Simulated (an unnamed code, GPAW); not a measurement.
# An Al chain with one Si atom in line: relaxation, then transmission at several levels, part 2 of 4

How well does an Al chain with one Si atom in line conduct once its atoms have relaxed, and how much do cheaper levels lose?

GPAW 26.7.0 and the unnamed code; unnamed-code plane waves; relaxation of the junction with the lead ends held; PAW set soft_1 (the session's first sound run).

So far. Step 2 (Relaxing the atoms): The relaxation lowered the energy of the cell by 0.471 eV.

## 3. Plane-wave reference (PBE)

Plane waves give the reference curve, free of the bias of atom-centred orbitals.

This step: unnamed-code plane waves; Landauer transmission by layers, zero bias; PAW set soft_1 (unnamed code).

input.yaml

```yaml
crystal:
  lattice:
    - [9.0, 0.0, 0.0]
    - [0.0, 9.0, 0.0]
    - [0.0, 0.0, 35.7478]
  atoms:
    - { symbol: Al, position: [0.5, 0.5, 0.0335684993] }
    - { symbol: Al, position: [0.5, 0.5, 0.100705498] }
    - { symbol: Al, position: [0.5, 0.5, 0.1678424966] }
    - { symbol: Al, position: [0.5, 0.5, 0.2349794952] }
    - { symbol: Al, position: [0.5, 0.5, 0.3021164939] }
    - { symbol: Al, position: [0.4250494258, 0.5051765325, 0.3706746114] }
    - { symbol: Al, position: [0.4689021865, 0.501964816, 0.4428659485] }
    - { symbol: Si, position: [0.3386359119, 0.5098059388, 0.4999189579] }
    - { symbol: Al, position: [0.4686308961, 0.5022883592, 0.5570267635] }
    - { symbol: Al, position: [0.4250082295, 0.5043673021, 0.6292801601] }
    - { symbol: Al, position: [0.5, 0.5, 0.6978835061] }
    - { symbol: Al, position: [0.5, 0.5, 0.7650205048] }
    - { symbol: Al, position: [0.5, 0.5, 0.8321575034] }
    - { symbol: Al, position: [0.5, 0.5, 0.899294502] }
    - { symbol: Al, position: [0.5, 0.5, 0.9664315007] }
kpoints:
  mp_grid: { grid: [1, 1, 2] }
hamiltonian:
  xc: pbe
  pseudopotentials: { kind: paw, paw: { folder: soft_1 } }
scf:
  occupations: { method: fermi_dirac, width: 0.1 }
output:
  transmission:
    leads: [[0, 1]]
    e_range: [-2, 2]
    de: 0.025
    kmesh: [1, 1]
    reduced_basis: true
  write_potential: true
  write_density: true
  volumetric_format: npy
  elf: true
```

The run is started by

```sh
$ dft run input.yaml --threads 4 --pin off --max-ram 8192MiB --backend cpu --events-out ev --progress --plain --runs-dir out
```

Numbers of over 12 decimals in the logs are rounded to 6 here.

Output:

```text
[...]
Crystal: 15 atoms, lattice volume = 2895.572 Å³
Basis set: ecut = 420 eV, 56523 PW (Γ)
Bands: 38, of which v1, the nominal top of the filled ones, is band 23 counted from 1 (22 counted from 0)
Symmetry: 1 space group operations
[...]
k-points: 2
[...]
SCF iter   1: F=—  HF=-8136.234610 eV  |F-HF|=—  |Δ(HF+E_count)|=         —  Δρ=1.35e-2  dr2=1.38e1  ethr=3.10e-3  ⟨swp⟩=8.0  Hψ=416  notcnv=0
[...]
SCF iter  11: F=-8133.262482 eV  HF=-8133.262482 eV  |F-HF|=8.80e-9  |Δ(HF+E_count)|=   6.42e-9  Δρ=3.95e-7  dr2=1.72e-8  ethr=2.17e-10  ⟨swp⟩=7.0  Hψ=260  notcnv=0
SCF 1 converged in 11 iterations: F = -8133.262482 eV  dr2 = 1.72e-8
[...]
transmission: 45 of 270 steps passed
transmission: 90 of 270 steps passed
[...]
transmission: 270 of 270 steps passed
WARN: The output density's exchange-correlation potential varies sharply where the density is thin. Do not read a vacuum level from v_tot or v_xc, or from such a field of the output density. On a cell that repeats whose density bears no net charge and no dipole along the vacuum's axis use v_es (v_loc + v_h of the components); under efield.dipole_correction with no amplitude use v_es + v_field, which holds any externa [...]
SCF converged after 11 iterations
Free energy (F): -8133.262482 eV
[...]
Internal energy: -8132.590881 eV  (E = F + TS)
E sigma→0 (E₀):  -8132.926681 eV
Entropy (-TS):   -0.671601 eV (-44.773 meV/atom)
Fermi energy:    -3.085411 eV
[...]
--- Band table (eV) ---
  k-point 0: bands = [... 19 lower, -3.4024, -3.3439, -3.1746, -3.1572, -3.1096, -2.9811, -2.7151, -2.6270, ... 11 higher]
  k-point 1: bands = [... 19 lower, -3.3391, -3.3013, -3.2966, -3.1860, -2.9778, -2.9220, -2.8626, -2.7292, ... 11 higher]
--- Transmission ---
  basis      : 717 plane waves across, 45 finite elements along
  points     : 1, standing for a mesh of 1 x 1
  filling    : by the input's occupations and mesh, since the crystals that have channels conduct as metals do. If one of these is a semiconductor, that mesh has misplaced its level
  energies   : 161 from -2.000000 to 2.000000 eV about the Fermi level, 0.025000 eV apart; the leads are filled to 0.000000 eV, and channels, transmission and decay are at 0.000000 eV
  crystal 0  : Al1, at the sites [0, 1], period 2.4000 Å, over 24.00 Å; its Hamiltonian steps by up to 3.7 meV
    offset         : up to 0.0000 Å between an atom of the period and one for which it stands
    filled         : 18.3 meV over the level at which it is neutral
    channels       : 2.000000e0 a spin
    conductance    : 1.9131e14 S/m² at 300 K; may be off by some 0.0 % by where its bands' edges are placed, 0.0 % from the distance to neutral
  junction   : crystal 0 to crystal 0, 0.70 to 34.05 Å
    transmission   : 1.310521e0 a spin
    error estimate : 4.271736e-4 a spin from the reduction of the transverse basis, at the most 1.417001e-3 at -0.325000 eV
    conductance    : 1.2502e14 S/m² at 300 K (1.2503e14 on every other energy)
    error estimate : 0.0 % from the energy spacing and 0.0 % from band edges of the leads and from resonances (wavevectors taken as independent; lower de), 0.1 % from the reduction of the transverse basis, 0.2 % from the steps of its leads' Hamiltonians or their offsets (lay more layers), 0.6 % from the distance to neutral
    resistance     : 2.7713e-3 Ω µm² beyond half of each lead's own
```

The job ended after 40 s (4 threads of Arm Neoverse V1, shared host; peak memory 2.1 GiB).

This step gave:

```yaml
free_energy: -8133.2625 eV
lead_level: 0 eV from the Fermi level
transmission_at_the_fermi_level_one_spin: 1.311
open_channels_of_the_lead_at_the_fermi_level_one_spin: 2
step_of_the_potential_along_the_lead: 3.7 meV
offset_of_the_lead: 0 Å
filling_of_the_lead_less_its_bulk_value_in_size: 18.3 meV
conductance: 1.307 G₀
```

One spin. Transmission, zone mean against energy, zero at the Fermi level:

| energy (eV) | transmission, zone mean |
| --- | --- |
| -2.0000 | 0.678 |
| -1.7500 | 0.546 |
| -1.5000 | 0.459 |
| -1.2500 | 0 |
| -1.0000 | 0 |
| -0.7500 | 0 |
| -0.5000 | 0 |
| -0.2500 | 0.957 |
| 0.0000 | 1.31 |
| 0.2500 | 1.36 |
| 0.5000 | 1.38 |
| 0.7500 | 1.34 |
| 1.0000 | 1.61 |
| 1.2500 | 2.14 |
| 1.5000 | 2.27 |
| 1.5750 | 2.27 |
| 1.7500 | 2.25 |
| 2.0000 | 2.08 |

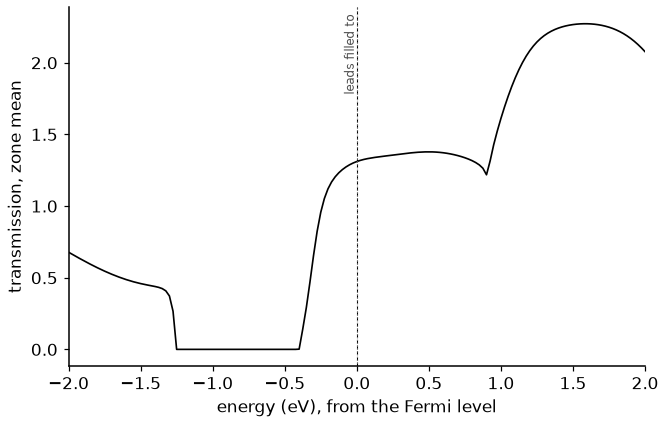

Transmission, zone mean against energy.

One spin. Open channels, zone mean against energy, zero at the Fermi level:

| energy (eV) | open channels, zone mean |
| --- | --- |
| -2.000 | 1 |
| -1.500 | 1 |
| -1.000 | 0 |
| -0.500 | 0 |
| 0.000 | 2 |
| 0.500 | 2 |
| 1.000 | 3 |
| 1.500 | 3 |
| 2.000 | 3 |

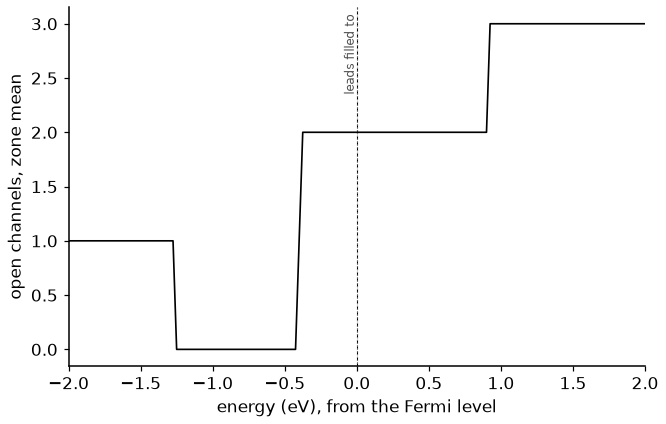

Open channels, zone mean, plotted against energy.

Crystal 0, spin -, k parallel (0, 0); distinct values, listed up to 1.5 1/Å. The Im kz of the slowest decaying states by energy, zero at the Fermi level:

| energy (eV) | decay 1 (Å⁻¹) | decay 2 (Å⁻¹) | decay 3 (Å⁻¹) | decay 4 (Å⁻¹) |
| --- | --- | --- | --- | --- |
| -2.000 | 0.671 | 0.671 | 1.15 | 1.26 |
| -1.500 | 0.556 | 0.556 | 1.09 | 1.21 |
| -1.000 | 0.0806 | 0.411 | 0.411 | 1.03 |
| -0.500 | 0.117 | 0.167 | 0.168 | 0.965 |
| 0.000 | 0.119 | 0.894 | 1.03 | 1.12 |
| 0.500 | 0.0926 | 0.818 | 0.967 | 1.06 |
| 1.000 | 0.733 | 0.896 | 0.994 | 1.08 |
| 1.500 | 0.636 | 0.819 | 0.926 | 1.02 |
| 2.000 | 0.522 | 0.735 | 0.852 | 0.950 |

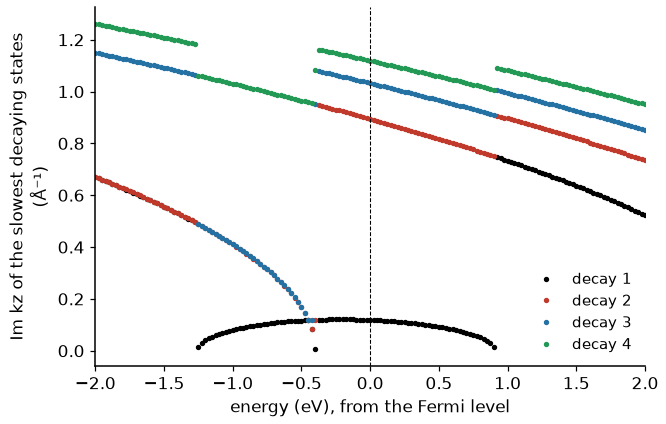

Im kz of the slowest decaying states, plotted against energy.

Crystal 0, spin -, k parallel (0, 0). Table of Re kz of states that move upwards by energy, zero at the Fermi level:

| energy (eV) | channel 1 (Å⁻¹) | channel 2 (Å⁻¹) | channel 3 (Å⁻¹) |
| --- | --- | --- | --- |
| -2.000 | 1.13 | - | - |
| -1.500 | 1.22 | - | - |
| -1.000 | - | - | - |
| -0.500 | - | - | - |
| 0.000 | 0.335 | 0.336 | - |
| 0.500 | 0.503 | 0.504 | - |
| 1.000 | -1.26 | 0.628 | 0.628 |
| 1.500 | -1.17 | 0.731 | 0.732 |
| 2.000 | -1.11 | 0.822 | 0.822 |

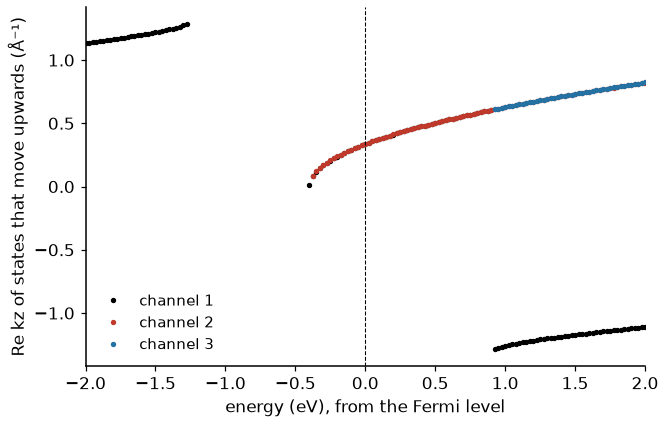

Re kz of states that move upwards against energy.

The electrostatic potential energy of an electron (with the applied field's), less the Fermi level, planar mean oscillates, so the rows of the table below give means over windows of 2.38 Å about each position, cut where the curve ends. Its first 14 maxima inside the range that stand out by 2 % of the span (Å: eV): 1.2: 3.19, 2.4: 3.83, 3.6: 3.19, 4.8: 3.83, 6.0: 3.19, 7.1: 3.83, 8.3: 3.19, 9.5: 3.80, 10.7: 3.14, 12.1: 3.75, 13.3: 3.07, 14.6: 3.82, 17.0: 3.87, 18.8: 3.87. Its first 14 minima: 0.9: 3.16, 1.5: 3.16, 3.3: 3.16, 3.9: 3.16, 5.7: 3.16, 6.3: 3.16, 8.2: 3.17, 8.6: 3.16, 10.6: 3.13, 11.2: 3.11, 13.0: 3.04, 13.6: 3.04, 15.5: 3.18, 17.9: 3.15.

Table of electrostatic potential energy of an electron (with the applied field's), less the Fermi level, planar mean by z; means over each step:

| z (Å) | electrostatic potential energy of an electron (with the applied field's), less the Fermi level, planar mean (eV) |
| --- | --- |
| 1.19 | 3.41 |
| 3.57 | 3.41 |
| 5.95 | 3.41 |
| 8.33 | 3.41 |
| 10.71 | 3.36 |
| 13.09 | 3.30 |
| 15.47 | 3.46 |
| 17.85 | 3.51 |
| 20.23 | 3.46 |
| 22.61 | 3.30 |
| 24.99 | 3.36 |
| 27.37 | 3.41 |
| 29.75 | 3.41 |
| 32.13 | 3.41 |
| 34.51 | 3.40 |

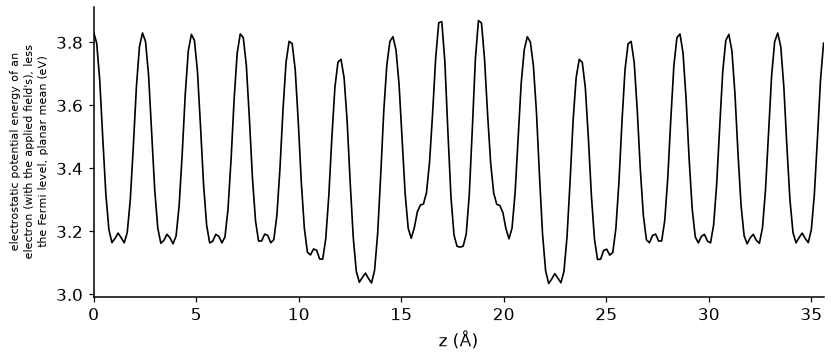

Electrostatic potential energy of an electron (with the applied field's), less the Fermi level, planar mean against z.

The valence density, planar mean oscillates, so the rows of the table below give means over windows of 2.38 Å about each position, cut where the curve ends. Its maxima inside the range that stand out by 2 % of the span (Å: e/Å³): 2.4: 0.0176, 4.8: 0.0176, 7.1: 0.0176, 9.5: 0.0176, 11.8: 0.0166, 14.2: 0.0151, 17.3: 0.0265, 18.5: 0.0264, 21.6: 0.0150, 24.0: 0.0166, 26.2: 0.0176, 28.6: 0.0176, 31.0: 0.0176, 33.4: 0.0176. Its first 14 minima: 1.2: 0.0126, 3.6: 0.0126, 6.0: 0.0126, 8.3: 0.0127, 10.7: 0.0129, 13.3: 0.0126, 15.6: 0.0127, 17.9: 0.0246, 20.1: 0.0127, 22.5: 0.0126, 25.0: 0.0129, 27.4: 0.0127, 29.8: 0.0126, 32.2: 0.0126.

The valence density, planar mean by z; means over each step:

| z (Å) | valence density, planar mean (e/Å³) |
| --- | --- |
| 1.19 | 0.0154 |
| 3.57 | 0.0154 |
| 5.95 | 0.0154 |
| 8.33 | 0.0155 |
| 10.71 | 0.0153 |
| 13.09 | 0.0146 |
| 15.47 | 0.0149 |
| 17.85 | 0.0251 |
| 20.23 | 0.0151 |
| 22.61 | 0.0145 |
| 24.99 | 0.0153 |
| 27.37 | 0.0155 |
| 29.75 | 0.0154 |
| 32.13 | 0.0154 |
| 34.51 | 0.0153 |

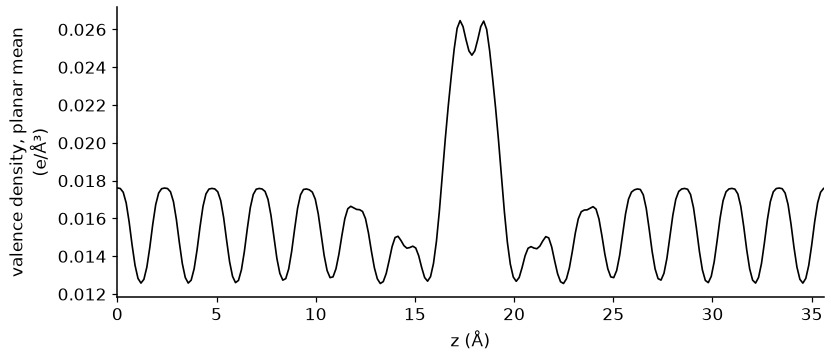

Valence density, planar mean against z.

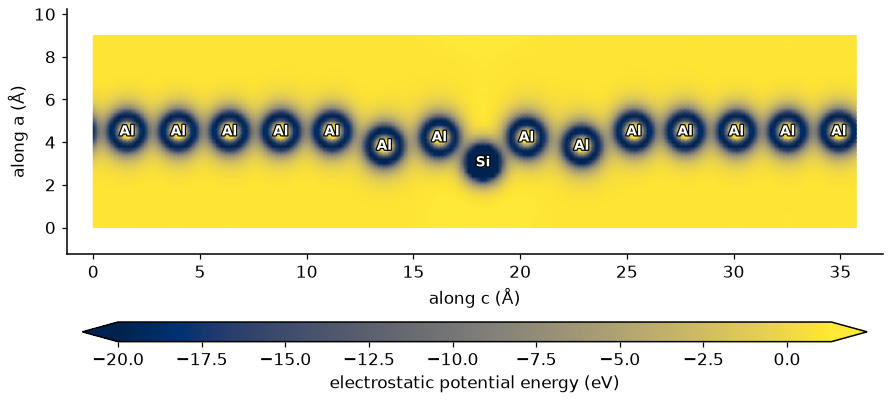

Electrostatic potential energy in the ca plane at fractional y = 0.500, with atoms of Al and Si within 0.2 Å of it. With pseudopotentials it is smooth inside the atoms' cores, unlike the true potential.

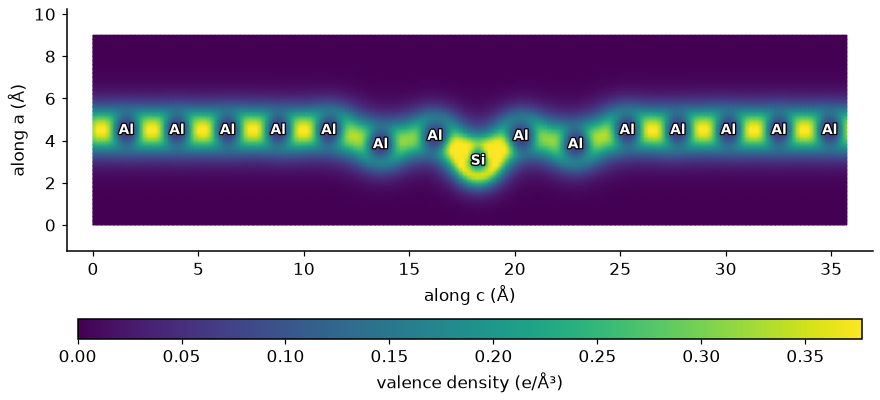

Valence density in the ca plane at fractional y = 0.500, with atoms of Al and Si within 0.2 Å of it. It is the smooth field of the valence electrons, not physical close to the nuclei.

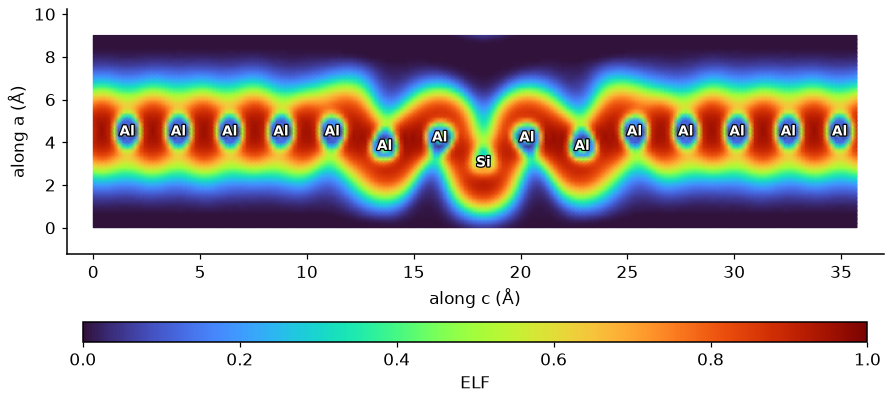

ELF in the ca plane at fractional y = 0.500, with atoms of Al and Si within 0.2 Å of it. It is the smooth field of the valence electrons, not physical close to the nuclei.

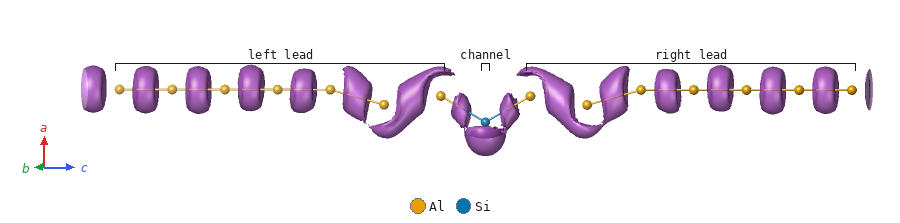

Surface of ELF = 0.85.

T at the Fermi level is 1.31 of 2 open channels a spin.

(Continued in part 3 of 4.)

[Logs are printed without paths, hosts, clocks, repeated set-up lines and the standing remarks that a program may print on its own settings, such as how far it seeks lower states.]

[Hosts, paths, dates, database ids (printed as entryN), source tags and the programs' standing remarks are cut or masked in the printed files.]
